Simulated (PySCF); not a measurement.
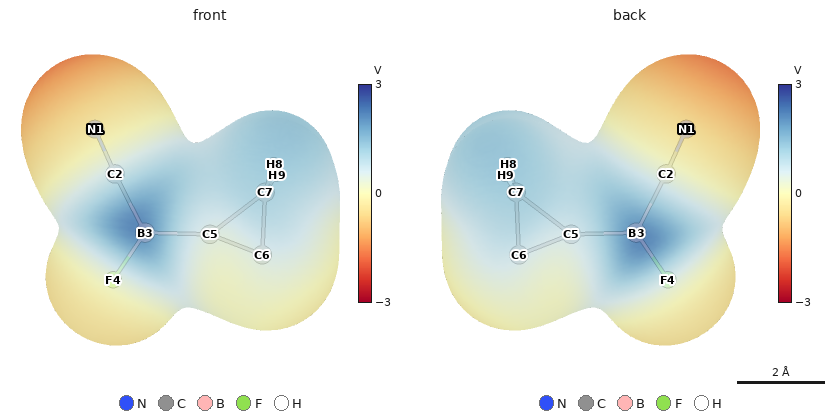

C$_{4}$H$_{2}$BFN (SMILES N#CB(F)C1=[C]C1) (doublet). The electrostatic potential painted on the density surface at 0.002 e/bohr³, seen from the front and from behind; the colour scale runs from red (negative) to blue (positive).

Geometry: GFN2-xTB.

The calculation used UKS B3LYP, pcH-1 on B C F H N, non-relativistic, mean-field spin-orbit, GIAO in PySCF 2.14.0, density-fitted response routines.

```yaml
atoms:
  - { symbol: N, position_ang: [2.4696, -0.5064, 1.4521] }
  - { symbol: C, position_ang: [1.8628, 0.0854, 0.6800] }
  - { symbol: B, position_ang: [0.9895, 0.8354, -0.3425] }
  - { symbol: F, position_ang: [1.5065, 1.8395, -1.0242] }
  - { symbol: C, position_ang: [-0.4367, 0.3920, -0.5305] }
  - { symbol: C, position_ang: [-1.6578, 0.3504, -0.9897] }
  - { symbol: C, position_ang: [-1.4855, -0.6974, 0.0126] }
  - { symbol: H, position_ang: [-1.8829, -0.5665, 1.0103] }
  - { symbol: H, position_ang: [-1.3520, -1.7264, -0.2932] }
```

> Which sites attract a positive test charge, and which a negative one?

A positive charge is drawn to the negative regions and a negative charge to the positive ones. The most negative region (about −1.5 V) lies over N1, the most positive (about +2.1 V) over B3. N1 is a likely acceptor of a hydrogen bond.

The PySCF run behind this (9 atoms in its input) took 29 s on one thread of Arm Neoverse V1, with a peak memory of 0.68 GiB. The host was shared, so the time is rough.
